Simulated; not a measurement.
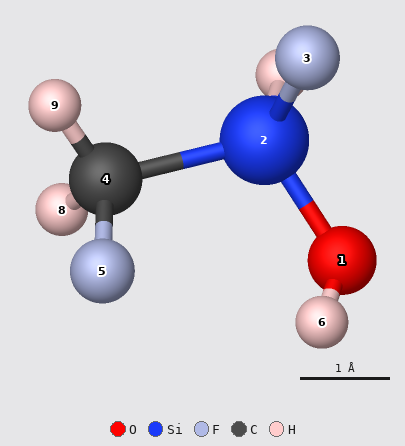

Figure 1. The structure as given in the input (ball-and-stick view, seen at a tilt; atoms are numbered from 1 in the order of the input). Bond lengths as drawn: C–F 1.40 Å, C–H 1.09 to 1.10 Å, C–Si 1.88 Å, F–Si 1.60 Å, H–O 0.96 Å, H–Si 1.48 Å and O–Si 1.63 Å.

**Single-point calculation, with input and output: CH4F2OSi (charge −1)**

- system: CH4F2OSi, charge −1, multiplicity 2
- method: UKS revPBE-d3bjatm/def2-SVPD

The geometry comes from this level: PBE0-D4/def2-TZVP.

Input file
```yaml
crystal:
  periodic: [true, true, true]
  atoms:
    - {symbol: O, position_ang: [-0.619092, 1.144103, 1.281076]}
    - {symbol: Si, position_ang: [0.573375, 0.323362, 0.539980]}
    - {symbol: F, position_ang: [1.564966, 1.315812, -0.219927]}
    - {symbol: C, position_ang: [-0.172550, -0.833004, -0.747933]}
    - {symbol: F, position_ang: [-1.218284, -0.160806, -1.388337]}
    - {symbol: H, position_ang: [-1.358133, 1.427341, 0.737932]}
    - {symbol: H, position_ang: [1.354973, -0.383739, 1.572979]}
    - {symbol: H, position_ang: [-0.586088, -1.734937, -0.283868]}
    - {symbol: H, position_ang: [0.549434, -1.144432, -1.509003]}
basis:
  gaussian: {orbitals: def2-SVPD}
total_charge: -1
magnetization: {spin_polarized: true, initial_magnetization: 1}
hamiltonian: {xc: {name: revPBE}, dispersion: d3bjatm}
output: {forces: true}
```

Machine: 4 threads of Intel Xeon @ 2.80GHz, 23 GiB of memory available, shared host.

Launched with:
```bash
dft run in.yaml --threads 4 --pin off --events-out ev --progress --plain --max-ram 10444MiB
```

What the program printed
```
Error: YAML parse error: error: line 2 column 3: crystal: missing field `lattice` (a structure is typed as `lattice` and `atoms`, a molecule's as `atoms` in Å alone, or read from a run's directory, `checkpoint`)
 --> <input>:2:3
  |
1 | crystal:
2 |   periodic: [true, true, true]
  |   ^ crystal: missing field `lattice` (a structure is typed as `lattice` and `atoms`, a molecule's as `atoms` in Å alone, or read from a run's directory, `checkpoint`)
3 |   atoms:
4 |     - {symbol: O, position_ang: [-0.619092, 1.144103, 1.281076]}
  |
```

What the run reported

```csv
quantity,value
outcome,refused by the program
```

What went wrong

This input holds a deliberate fault: periodic. The program refused the input: “YAML parse error: error: line 2 column 3: crystal: missing field `lattice` (a structure is typed as `lattice` and `atoms`, a molecule's as `atoms` in Å alone, or read from a run's directory, `checkpoint`) --> <input>:2:3 | 1 | crystal: 2 | periodic: [true, true, true] | ^ crystal: missing field `lattice` (a structure …”

Time and hardware: the run behind this (9 atoms in its input) lasted 0.05 s of wall time on 4 threads of Intel Xeon at 2.8 GHz. The machine was shared, and the program was a development build.
